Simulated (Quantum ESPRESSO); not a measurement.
# 1T-SnSSe, 1 layer, stepped through the field along the normal, part 3 of 4

Aim: how the results for 1T-SnSSe, 1 layer change with the field along the normal.

Quantum ESPRESSO 7.5; plane-wave DFT, PBE, PseudoDojo fully relativistic norm-conserving pseudopotentials.

So far. Step 2 (Relaxing cell and ions of the reference):  The last row is no step: it is a fresh SCF in the final cell with a new plane-wave basis, +12 meV from the row before, a sign that the cell is biased by the basis (Pulay stress).

### Step 5. Band structure, 0 V/Å

Bands along a path place the edges.

File m0.bands.in:

```
&control
  prefix = 'm0.bands'
  outdir = './out'
  pseudo_dir = './pseudo'
  calculation = 'bands'
  tefield = .true.
  dipfield = .true.
/
&system
  ibrav = 0
  nat = 3
  ntyp = 3
  ecutwfc = 78
  ecutrho = 312
  occupations = 'smearing'
  smearing = 'fd'
  degauss = 0.002
  edir = 3
  emaxpos = 0.97
  eopreg = 0.04
  eamp = 0.0
  noncolin = .true.
  lspinorb = .true.
  nbnd = 42
/
&electrons
  conv_thr = 1e-07
  mixing_beta = 0.4
  electron_maxstep = 120
  mixing_mode = 'local-TF'
/
ATOMIC_SPECIES
  Se  78.9710  Se.dojo-fr-pbe-0.4-standard.upf
  Sn  118.7100  Sn.dojo-fr-pbe-0.4-standard.upf
  S   32.0600  S.dojo-fr-pbe-0.4-standard.upf
CELL_PARAMETERS angstrom
  3.72504734600000 0.00000000000000 0.00000000000000
  -1.86252367300000 3.22598563200000 0.00000000000000
  0.00000000000000 0.00000000000000 19.04787102000000
ATOMIC_POSITIONS crystal
  Se  0.666666666700 0.333333333300 0.419577295000
  Sn  0.000000000000 0.000000000000 0.505032097400
  S   0.333333333300 0.666666666700 0.582189704500
K_POINTS crystal_b
4
  0.0000000000 0.0000000000 0.0000000000 10
  0.5000000000 0.0000000000 0.0000000000 10
  0.3333333333 0.3333333333 0.0000000000 10
  0.0000000000 0.0000000000 0.0000000000 1
```

Run with:

```
> cp -r out/m0.scf.save out/m0.bands.save
> cp out/m0.scf.xml out/m0.bands.xml
> OMP_NUM_THREADS=1 mpirun -n 4 pw.x -nk 4 -in m0.bands.in > m0.bands.out
```

Log:

```text
[banner, memory and clock lines left out]
Program PWSCF v.7.5 starts

          URL

     Presently no symmetry can be used with electric field

     Atomic positions and unit cell read from directory:
     ./out/m0.bands.save/

     G-vector sticks info

     bravais-lattice index     =            0
     lattice parameter (alat)  =       7.0393  a.u.
     unit-cell volume          =    1544.6755 (a.u.)^3
     number of atoms/cell      =            3
     number of atomic types    =            3
     number of electrons       =        36.00
     number of Kohn-Sham states=           42
     kinetic-energy cutoff     =      78.0000  Ry
     charge density cutoff     =     312.0000  Ry
     Exchange-correlation= PBE
                           (   1   4   3   4   0   0   0)
     Non magnetic calculation with spin-orbit

     celldm(1)=   7.039319  celldm(2)=   0.000000  celldm(3)=   0.000000
     celldm(4)=   0.000000  celldm(5)=   0.000000  celldm(6)=   0.000000

     crystal axes: (cart. coord. in units of alat)
               a(1) = (   1.000000   0.000000   0.000000 )
               a(2) = (  -0.500000   0.866025   0.000000 )
               a(3) = (   0.000000   0.000000   5.113457 )

     reciprocal axes: (cart. coord. in units 2 pi/alat)
               b(1) = (  1.000000  0.577350 -0.000000 )
               b(2) = (  0.000000  1.154701  0.000000 )
               b(3) = (  0.000000 -0.000000  0.195562 )

     PseudoPot. # 1 for Se read from file:
     ./pseudo/Se.dojo-fr-pbe-0.4-standard.upf
     Pseudo is Norm-conserving + core correction, Zval = 16.0
     Generated using ONCVPSP code by D. R. Hamann
     Using radial grid of 1214 points, 10 beta functions with:
                l(1) =   0
                l(2) =   0
                l(3) =   1
                l(4) =   1
                l(5) =   1
                l(6) =   1
                l(7) =   2
                l(8) =   2
                l(9) =   2
               l(10) =   2

     PseudoPot. # 2 for Sn read from file:
     ./pseudo/Sn.dojo-fr-pbe-0.4-standard.upf
     Pseudo is Norm-conserving + core correction, Zval = 14.0
     Generated using ONCVPSP code by D. R. Hamann
     Using radial grid of 1668 points, 10 beta functions with:
                l(1) =   0
                l(2) =   0
                l(3) =   1
                l(4) =   1
                l(5) =   1
                l(6) =   1
                l(7) =   2
                l(8) =   2
                l(9) =   2
               l(10) =   2

     PseudoPot. # 3 for S  read from file:
     ./pseudo/S.dojo-fr-pbe-0.4-standard.upf
     Pseudo is Norm-conserving + core correction, Zval =  6.0
     Generated using ONCVPSP code by D. R. Hamann
     Using radial grid of 1146 points, 10 beta functions with:
                l(1) =   0
                l(2) =   0
                l(3) =   1
                l(4) =   1
                l(5) =   1
                l(6) =   1
                l(7) =   2
                l(8) =   2
                l(9) =   2
               l(10) =   2

     atomic species   valence    mass     pseudopotential
     Se               16.00    78.97100     Se( 1.00)
     Sn               14.00   118.71000     Sn( 1.00)
     S                 6.00    32.06000     S ( 1.00)

     No symmetry found

   Cartesian axes

     site n.     atom                  positions (alat units)
         1        Se     tau(   1) = (   0.5000000   0.2886751   2.1454906  )
         2        Sn     tau(   2) = (   0.0000000   0.0000000   2.5824601  )
         3        S      tau(   3) = (  -0.0000000   0.5773503   2.9770023  )

     number of k points=    31  Fermi-Dirac smearing, width (Ry)=  0.0020
                       cart. coord. in units 2pi/alat
        k(    1) = (   0.0000000   0.0000000   0.0000000), wk =   0.0322581
        k(    2) = (   0.0500000   0.0288675   0.0000000), wk =   0.0322581
        k(    3) = (   0.1000000   0.0577350   0.0000000), wk =   0.0322581
        k(    4) = (   0.1500000   0.0866025   0.0000000), wk =   0.0322581
        k(    5) = (   0.2000000   0.1154701   0.0000000), wk =   0.0322581
        k(    6) = (   0.2500000   0.1443376   0.0000000), wk =   0.0322581
        k(    7) = (   0.3000000   0.1732051   0.0000000), wk =   0.0322581
        k(    8) = (   0.3500000   0.2020726   0.0000000), wk =   0.0322581
        k(    9) = (   0.4000000   0.2309401   0.0000000), wk =   0.0322581
        k(   10) = (   0.4500000   0.2598076   0.0000000), wk =   0.0322581
        k(   11) = (   0.5000000   0.2886751   0.0000000), wk =   0.0322581
        k(   12) = (   0.4833333   0.3175426   0.0000000), wk =   0.0322581
        k(   13) = (   0.4666667   0.3464102   0.0000000), wk =   0.0322581
        k(   14) = (   0.4500000   0.3752777   0.0000000), wk =   0.0322581
        k(   15) = (   0.4333333   0.4041452   0.0000000), wk =   0.0322581
        k(   16) = (   0.4166667   0.4330127   0.0000000), wk =   0.0322581
        k(   17) = (   0.4000000   0.4618802   0.0000000), wk =   0.0322581
        k(   18) = (   0.3833333   0.4907477   0.0000000), wk =   0.0322581
        k(   19) = (   0.3666667   0.5196152   0.0000000), wk =   0.0322581
        k(   20) = (   0.3500000   0.5484828   0.0000000), wk =   0.0322581
        k(   21) = (   0.3333333   0.5773503   0.0000000), wk =   0.0322581
        k(   22) = (   0.3000000   0.5196152   0.0000000), wk =   0.0322581
        k(   23) = (   0.2666667   0.4618802   0.0000000), wk =   0.0322581
        k(   24) = (   0.2333333   0.4041452   0.0000000), wk =   0.0322581
        k(   25) = (   0.2000000   0.3464102   0.0000000), wk =   0.0322581
        k(   26) = (   0.1666667   0.2886751   0.0000000), wk =   0.0322581
        k(   27) = (   0.1333333   0.2309401   0.0000000), wk =   0.0322581
        k(   28) = (   0.1000000   0.1732051   0.0000000), wk =   0.0322581
        k(   29) = (   0.0666667   0.1154701   0.0000000), wk =   0.0322581
        k(   30) = (   0.0333333   0.0577350   0.0000000), wk =   0.0322581
        k(   31) = (   0.0000000   0.0000000   0.0000000), wk =   0.0322581

     Dense  grid:   143771 G-vectors     FFT dimensions: (  40,  40, 216)

     The potential is recalculated from file :
     ./out/m0.bands.save/charge-density

     Adding external electric field

     Computed dipole along edir(3) :
        Dipole               -0.0405 Ry au,         -0.1030 Debye
        Dipole field         -0.0003 Ry au,

        Potential amp.        0.0228 Ry
        Total length         34.5554 bohr

     Starting wfcs are   44 randomized atomic wfcs

     Band Structure Calculation
     Davidson diagonalization with overlap

     ethr =  2.78E-10,  avg # of iterations = 36.1

[...]
-22.4652 -22.4644 -22.4285 -22.4281 -13.6814 -13.6812 -13.2480 -13.2470
    -8.8023  -8.7948  -6.2453  -6.2426  -4.6332  -4.5459  -4.2466  -4.1546
    -2.6292  -2.5793  -2.4474  -2.4089  -0.4313  -0.3723   2.9479   2.9734
     3.8311   3.8786

          k = 0.4333 0.4041 0.0000 ( 17988 PWs)   bands (ev):

   -48.8973 -48.8972 -48.8768 -48.8768 -48.0076 -48.0076 -47.9905 -47.9905
   -47.9813 -47.9813 -23.5124 -23.5108 -23.4922 -23.4918 -22.5016 -22.5009
   -22.4667 -22.4656 -22.4295 -22.4291 -13.6421 -13.6418 -13.2363 -13.2350
    -8.8133  -8.8034  -6.1796  -6.1752  -4.8485  -4.7618  -4.3265  -4.2299
    -2.7135  -2.6119  -2.5221  -2.5036  -0.2358  -0.1692   3.2030   3.2365
     3.7907   3.8672

          k = 0.4167 0.4330 0.0000 ( 18014 PWs)   bands (ev):

   -48.8973 -48.8972 -48.8769 -48.8769 -48.0076 -48.0076 -47.9905 -47.9905
   -47.9813 -47.9813 -23.5114 -23.5095 -23.4931 -23.4926 -22.4993 -22.4985
   -22.4686 -22.4673 -22.4306 -22.4301 -13.5939 -13.5936 -13.2251 -13.2234
    -8.8294  -8.8173  -6.0971  -6.0899  -5.0623  -4.9767  -4.4406  -4.3427
    -2.8211  -2.7063  -2.5444  -2.5204  -0.0612   0.0097   3.4110   3.4508
     3.7215   3.7820

          k = 0.4000 0.4619 0.0000 ( 17998 PWs)   bands (ev):

   -48.8973 -48.8972 -48.8768 -48.8768 -48.0076 -48.0075 -47.9905 -47.9905
   -47.9813 -47.9813 -23.5103 -23.5081 -23.4939 -23.4935 -22.4966 -22.4958
   -22.4709 -22.4694 -22.4315 -22.4311 -13.5387 -13.5383 -13.2172 -13.2152
    -8.8509  -8.8368  -6.0006  -5.9882  -5.2526  -5.1680  -4.5911  -4.4964
    -2.8934  -2.7791  -2.5565  -2.5286   0.0718   0.1447   3.5046   3.5452
     3.7028   3.7572

          k = 0.3833 0.4907 0.0000 ( 17996 PWs)   bands (ev):

   -48.8972 -48.8972 -48.8768 -48.8768 -48.0076 -48.0075 -47.9905 -47.9905
   -47.9813 -47.9813 -23.5093 -23.5067 -23.4948 -23.4945 -22.4935 -22.4930
   -22.4737 -22.4718 -22.4322 -22.4318 -13.4789 -13.4782 -13.2163 -13.2139
    -8.8765  -8.8608  -5.8957  -5.8731  -5.4034  -5.3198  -4.7686  -4.6801
    -2.9203  -2.8102  -2.5745  -2.5431   0.1568   0.2301   3.5047   3.5564
     3.7285   3.7952

          k = 0.3667 0.5196 0.0000 ( 18000 PWs)   bands (ev):

   -48.8972 -48.8972 -48.8768 -48.8768 -48.0076 -48.0075 -47.9905 -47.9905
   -47.9813 -47.9813 -23.5084 -23.5055 -23.4956 -23.4954 -22.4904 -22.4902
   -22.4767 -22.4743 -22.4326 -22.4323 -13.4171 -13.4159 -13.2264 -13.2234
    -8.9026  -8.8859  -5.7976  -5.7534  -5.4986  -5.4178  -4.9546  -4.8728
    -2.9110  -2.8055  -2.6007  -2.5676   0.2000   0.2728   3.5029   3.5664
     3.7433   3.8236

          k = 0.3500 0.5485 0.0000 ( 17992 PWs)   bands (ev):

   -48.8972 -48.8972 -48.8768 -48.8768 -48.0076 -48.0075 -47.9905 -47.9904
   -47.9813 -47.9813 -23.5079 -23.5046 -23.4961 -23.4960 -22.4880 -22.4871
   -22.4799 -22.4764 -22.4328 -22.4326 -13.3573 -13.3545 -13.2516 -13.2469
    -8.9237  -8.9064  -5.7394  -5.6641  -5.5085  -5.4448  -5.1215  -5.0443
    -2.8831  -2.7793  -2.6299  -2.6007   0.2150   0.2872   3.5156   3.5971
     3.7306   3.8299

          k = 0.3333 0.5774 0.0000 ( 17964 PWs)   bands (ev):

   -48.8972 -48.8972 -48.8768 -48.8768 -48.0075 -48.0075 -47.9905 -47.9904
   -47.9813 -47.9813 -23.5077 -23.5043 -23.4963 -23.4963 -22.4871 -22.4850
   -22.4820 -22.4773 -22.4329 -22.4326 -13.3165 -13.3032 -13.2894 -13.2741
    -8.9323  -8.9149  -5.7284  -5.6437  -5.4622  -5.4356  -5.2039  -5.1274
    -2.8649  -2.7601  -2.6435  -2.6240   0.2169   0.2889   3.5262   3.6269
     3.7077   3.8267

          k = 0.3000 0.5196 0.0000 ( 18004 PWs)   bands (ev):

   -48.8972 -48.8972 -48.8768 -48.8768 -48.0076 -48.0075 -47.9905 -47.9905
   -47.9813 -47.9813 -23.5083 -23.5053 -23.4958 -23.4954 -22.4899 -22.4895
   -22.4772 -22.4747 -22.4328 -22.4325 -13.4511 -13.4503 -13.2056 -13.2029
    -8.8847  -8.8677  -5.7643  -5.7195  -5.4859  -5.4702  -4.9529  -4.8892
    -2.9510  -2.8503  -2.5723  -2.5322   0.2272   0.2999   3.4500   3.4912
     3.8159   3.8745

          k = 0.2667 0.4619 0.0000 ( 17980 PWs)   bands (ev):

   -48.8972 -48.8972 -48.8768 -48.8768 -48.0076 -48.0075 -47.9905 -47.9905
   -47.9813 -47.9813 -23.5096 -23.5071 -23.4947 -23.4939 -22.4942 -22.4929
   -22.4723 -22.4710 -22.4331 -22.4327 -13.6886 -13.6880 -13.1675 -13.1656
    -8.7233  -8.7068  -5.8234  -5.7995  -5.3542  -5.3291  -4.5583  -4.4962
    -3.0896  -2.9841  -2.4479  -2.4081   0.2770   0.3511   3.2974   3.3105
     3.9253   3.9611

          k = 0.2333 0.4041 0.0000 ( 17970 PWs)   bands (ev):

   -48.8973 -48.8972 -48.8769 -48.8768 -48.0076 -48.0076 -47.9905 -47.9905
   -47.9813 -47.9813 -23.5109 -23.5087 -23.4936 -23.4925 -22.4966 -22.4946
   -22.4688 -22.4682 -22.4344 -22.4339 -13.9860 -13.9849 -13.1942 -13.1924
    -8.4542  -8.4377  -5.7370  -5.7168  -5.1546  -5.1287  -4.1425  -4.0744
    -3.1541  -3.0400  -2.3613  -2.3260   0.3625   0.4371   3.1924   3.2072
     3.9110   3.9701

          k = 0.2000 0.3464 0.0000 ( 18002 PWs)   bands (ev):

   -48.8973 -48.8973 -48.8769 -48.8769 -48.0077 -48.0077 -47.9905 -47.9905
   -47.9813 -47.9813 -23.5118 -23.5101 -23.4927 -23.4915 -22.4968 -22.4944
   -22.4667 -22.4664 -22.4368 -22.4362 -14.3067 -14.3055 -13.2820 -13.2803
    -8.1204  -8.1030  -5.4676  -5.4516  -4.9544  -4.9190  -3.7424  -3.6692
    -3.0702  -2.9505  -2.3326  -2.2993   0.4664   0.5399   3.1676   3.1946
     3.7315   3.8270

          k = 0.1667 0.2887 0.0000 ( 17962 PWs)   bands (ev):

   -48.8974 -48.8974 -48.8769 -48.8769 -48.0078 -48.0078 -47.9905 -47.9905
   -47.9814 -47.9813 -23.5125 -23.5113 -23.4919 -23.4905 -22.4956 -22.4930
   -22.4656 -22.4650 -22.4402 -22.4395 -14.6184 -14.6171 -13.4125 -13.4109
    -7.7889  -7.7699  -5.0402  -5.0304  -4.7204  -4.6683  -3.3872  -3.3148
    -2.8615  -2.7447  -2.3287  -2.2879   0.5780   0.6481   3.1407   3.1695
     3.4722   3.5430

          k = 0.1333 0.2309 0.0000 ( 17956 PWs)   bands (ev):

   -48.8974 -48.8974 -48.8769 -48.8769 -48.0079 -48.0078 -47.9905 -47.9905
   -47.9814 -47.9814 -23.5133 -23.5126 -23.4910 -23.4896 -22.4941 -22.4919
   -22.4642 -22.4636 -22.4437 -22.4430 -14.8967 -14.8956 -13.5607 -13.5593
    -7.5285  -7.5094  -4.5581  -4.5086  -4.3293  -4.2572  -3.1102  -3.0314
    -2.6948  -2.5839  -2.2235  -2.1699   0.6836   0.7475   2.9092   3.0190
     3.2125   3.2710

          k = 0.1000 0.1732 0.0000 ( 17938 PWs)   bands (ev):

   -48.8975 -48.8975 -48.8769 -48.8769 -48.0079 -48.0079 -47.9905 -47.9905
   -47.9815 -47.9814 -23.5143 -23.5139 -23.4901 -23.4888 -22.4936 -22.4920
   -22.4618 -22.4614 -22.4467 -22.4461 -15.1257 -15.1247 -13.7020 -13.7009
    -7.3719  -7.3558  -4.0463  -3.9746  -3.7374  -3.6475  -2.9720  -2.8981
    -2.5695  -2.4760  -1.9902  -1.9431   0.7192   0.7768   2.5996   2.7480
     2.9413   3.0431

          k = 0.0667 0.1155 0.0000 ( 17908 PWs)   bands (ev):

   -48.8975 -48.8975 -48.8769 -48.8769 -48.0080 -48.0080 -47.9904 -47.9904
   -47.9815 -47.9815 -23.5153 -23.5152 -23.4891 -23.4881 -22.4942 -22.4934
   -22.4588 -22.4586 -22.4489 -22.4484 -15.2949 -15.2943 -13.8167 -13.8160
    -7.3004  -7.2894  -3.4704  -3.4013  -3.1721  -3.0383  -2.9589  -2.8845
    -2.3336  -2.2590  -1.7832  -1.7488   0.5601   0.6170   2.2764   2.3548
     2.8604   2.8993

          k = 0.0333 0.0577 0.0000 ( 17889 PWs)   bands (ev):

   -48.8975 -48.8975 -48.8769 -48.8769 -48.0080 -48.0080 -47.9904 -47.9904
   -47.9815 -47.9815 -23.5161 -23.5161 -23.4884 -23.4878 -22.4952 -22.4949
   -22.4563 -22.4563 -22.4502 -22.4499 -15.3985 -15.3982 -13.8909 -13.8905
    -7.2753  -7.2699  -3.0567  -3.0433  -2.8824  -2.8383  -2.7065  -2.6839
    -1.9783  -1.9335  -1.6379  -1.6213   0.2408   0.2881   1.8524   1.8743
     2.9437   2.9443

          k = 0.0000 0.0000 0.0000 ( 17885 PWs)   bands (ev):

   -48.8975 -48.8975 -48.8769 -48.8769 -48.0080 -48.0080 -47.9904 -47.9904
   -47.9815 -47.9815 -23.5164 -23.5164 -23.4879 -23.4879 -22.4956 -22.4956
   -22.4554 -22.4554 -22.4504 -22.4504 -15.4333 -15.4333 -13.9164 -13.9164
    -7.2683  -7.2683  -3.0414  -3.0414  -2.6686  -2.6686  -2.5705  -2.5705
    -1.8081  -1.8081  -1.5279  -1.5279   0.0760   0.0760   1.6276   1.6276
     2.9670   2.9670

     XML data file, pseudopotentials, collected wavefunctions

                                        0.00s GPU  (     346 calls)
```

It took 2.6 min on 4 MPI ranks of Arm Neoverse V1, shared host; peak memory 1 GiB.

Band numbers count within the set of bands kept for display. The electronic bands at the labelled points (eV, zero at the highest filled level of the SCF mesh; v1 is the highest filled band, c1 the lowest empty one):

| point | v4 | v3 | v2 | v1 | c1 | c2 | c3 | c4 |
| --- | --- | --- | --- | --- | --- | --- | --- | --- |
| Γ | -0.28 | -0.28 | 0.00 | 0.00 | 1.60 | 1.60 | 3.16 | 3.16 |
| M | -1.08 | -1.08 | -0.62 | -0.62 | 0.74 | 0.74 | 4.03 | 4.03 |
| K | -1.34 | -1.23 | -1.12 | -1.10 | 1.74 | 1.82 | 5.05 | 5.15 |
| Γ | -0.28 | -0.28 | 0.00 | 0.00 | 1.60 | 1.60 | 3.16 | 3.16 |

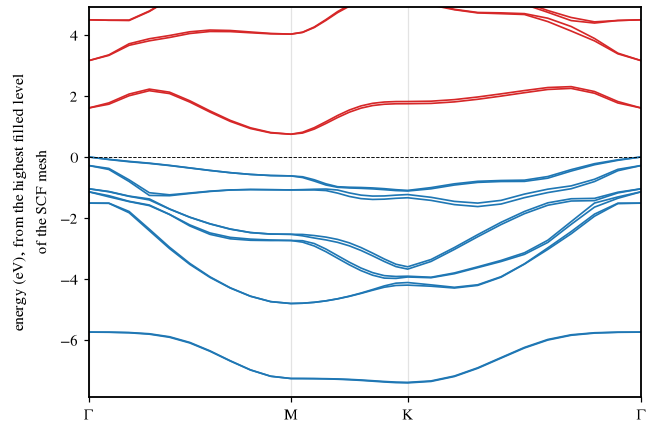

Electronic bands along the path; lines of filled and empty bands in two colours.

Along this path the valence top lies at Γ and the conduction bottom at M.

### Step 6. Ground state, 0.1 V/Å

File m1.scf.in:

```
&control
  prefix = 'm1.scf'
  outdir = './out'
  pseudo_dir = './pseudo'
  calculation = 'scf'
  tprnfor = .true.
  tefield = .true.
  dipfield = .true.
/
&system
  ibrav = 0
  nat = 3
  ntyp = 3
  ecutwfc = 78
  ecutrho = 312
  occupations = 'smearing'
  smearing = 'fd'
  degauss = 0.002
  edir = 3
  emaxpos = 0.97
  eopreg = 0.04
  eamp = 0.00194469
  noncolin = .true.
  lspinorb = .true.
  nbnd = 42
/
&electrons
  conv_thr = 1e-09
  mixing_beta = 0.4
  electron_maxstep = 120
  mixing_mode = 'plain'
  startingpot = 'file'
/
ATOMIC_SPECIES
  Se  78.9710  Se.dojo-fr-pbe-0.4-standard.upf
  Sn  118.7100  Sn.dojo-fr-pbe-0.4-standard.upf
  S   32.0600  S.dojo-fr-pbe-0.4-standard.upf
CELL_PARAMETERS angstrom
  3.72504734600000 0.00000000000000 0.00000000000000
  -1.86252367300000 3.22598563200000 0.00000000000000
  0.00000000000000 0.00000000000000 19.04787102000000
ATOMIC_POSITIONS crystal
  Se  0.666666666700 0.333333333300 0.419577295000
  Sn  0.000000000000 0.000000000000 0.505032097400
  S   0.333333333300 0.666666666700 0.582189704500
K_POINTS automatic
  6 6 1 0 0 0
```

Run with:

```
> cp -r out/m0.scf.save out/m1.scf.save
> OMP_NUM_THREADS=1 mpirun -n 4 pw.x -nk 2 -in m1.scf.in > m1.scf.out
```

Log:

```text
[banner, memory and clock lines left out]
Program PWSCF v.7.5 starts
[...]
number of electrons       =        36.00
     number of Kohn-Sham states=           42
     kinetic-energy cutoff     =      78.0000  Ry
     charge density cutoff     =     312.0000  Ry
[...]
number of k points=    20  Fermi-Dirac smearing, width (Ry)=  0.0020
[...]
Dense  grid:   143771 G-vectors     FFT dimensions: (  40,  40, 216)
     The initial density is read from file :
[...]
Starting wfcs are   44 randomized atomic wfcs
[...]
estimated scf accuracy    <       0.00790802 Ry
[...]
estimated scf accuracy    <       0.05583687 Ry
[...]
estimated scf accuracy    <       0.00003948 Ry
[...]
estimated scf accuracy    <       0.00001397 Ry
[...]
estimated scf accuracy    <       0.00000098 Ry
[...]
estimated scf accuracy    <       0.00000004 Ry
[...]
estimated scf accuracy    <          3.2E-09 Ry
[...]
estimated scf accuracy    <          5.5E-09 Ry
[...]
Computed dipole along edir(3) :
        Dipole                0.0230 Ry au,          0.0584 Debye
        Dipole field          0.0002 Ry au,
        E field amplitude [Ha a.u.]:  1.9447E-03
        Potential amp.        0.1215 Ry
        Total length         34.5554 bohr
[...]
the Fermi energy is    -1.1647 ev
!    total energy              =    -422.11119006 Ry
     estimated scf accuracy    <          3.5E-10 Ry
     smearing contrib. (-TS)   =      -0.00000001 Ry
     internal energy E=F+TS    =    -422.11119006 Ry
[...]
one-electron contribution =   -1551.06710193 Ry
     hartree contribution      =     778.03389057 Ry
     xc contribution           =     -98.86673176 Ry
     ewald contribution        =     449.78883812 Ry
     electric field correction =      -0.00008507 Ry
     convergence has been achieved in   9 iterations
[...]
Total force =     0.006063     Total SCF correction =     0.000160
[...]
```

Run time: 2.6 min. Hardware: 4 MPI ranks; peak memory 1.3 GiB.

Numbers from this step:

```
free energy                          : -5743.1153 eV
Fermi energy                         : -1.165 eV
dipole along the normal              : 0.01216 e·Å
valence top, on the run's zero       : -1.526 eV
conduction bottom, on the run's zero : -0.7738 eV
gap by band count                    : 0.7520 eV
```

(Continued in part 4 of 4.)

[Logs are printed without paths, hosts, clocks, repeated set-up lines and the standing remarks that a program may print on its own settings, such as how far it seeks lower states.]

[Hosts, paths, dates, database ids (printed as entryN), source tags and the programs' standing remarks are cut or masked in the printed files.]

[Maps of the electrostatic potential energy from the unnamed code leave out the sawtooth potential of an applied field or a dipole correction, so their vacuum need not be flat; planar profiles and work functions include it.]
